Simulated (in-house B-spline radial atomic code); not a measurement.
**RPA and GW calculation, with input and output: Rb⁻**

System: Rb⁻, configuration [Kr] 5s2.
Method: RPA, second-order and SOSEX correlation energies and G0W0 (contour deformation) on a scalar-relativistic (spin-free one-electron X2C) mean field, all electrons, B-spline basis (in-house B-spline radial atomic code).

**Input file**
```
Z = 37
electrons = 38.0
configuration = [Kr] 5s2
hamiltonian = x2c
method = oep
lmax = 9
rms_radius = 4.2036
spin_polarised = False
box_radius = 60.0
intervals = 111
ion_configuration = [Kr] 5s1
```

Hardware: 1 thread of Arm Neoverse N1, 16 GiB of memory available, shared host.

The run was one of a batch that the task file lists, launched with:
```bash
python <driver script> task.json out
```

The program writes its results to a structured record and prints no log; tables and figures of this report are taken from that record.

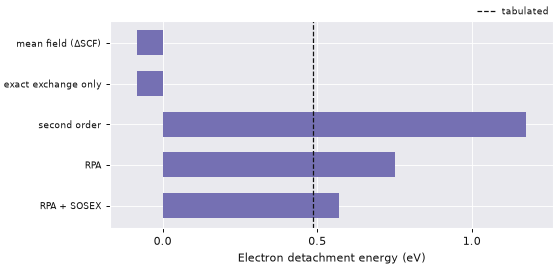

*Electron detachment energy of Rb⁻ ([Kr] 5s² → [Kr] 5s). All-electron spherical atom, scalar X2C, exchange-only OEP start, no spin-orbit coupling, Breit or QED terms; computed with a B-spline radial code. Differences of total energies, each species on its own start, beside the G₀W₀ level.*

```tsv
Method	Electron detachment energy (eV)
mean field (ΔSCF)	−0.08
exact exchange only	−0.08
second order	1.18
RPA	0.75
RPA + SOSEX	0.57
```

The values run from −0.08 eV (mean field (ΔSCF) and exact exchange only) to 1.18 eV (second order). The tabulated value is 0.49 eV; nearest to it come RPA + SOSEX (+0.08) and RPA (+0.26), furthest second order (+0.69 eV).

**Key numbers**

| quantity | value |
| --- | --- |
| outcome | converged |
| mean-field total energy | −2979.13732 hartree |
| total energy with exact exchange alone | −2979.13732 hartree |
| exact exchange energy | −99.76371 hartree |
| RPA correlation, extrapolated in the angular momentum of the empty orbitals | −2.72373 hartree |
| RPA correlation, as summed | −2.68938 hartree |
| direct second-order term | −3.17514 hartree |
| second-order exchange term | 0.92643 hartree |
| SOSEX term | 0.83648 hartree |
| wall time | 38 s |

**Notes**

Limits: anion configuration assumed; spin-orbit coupling, Breit and QED terms are absent.
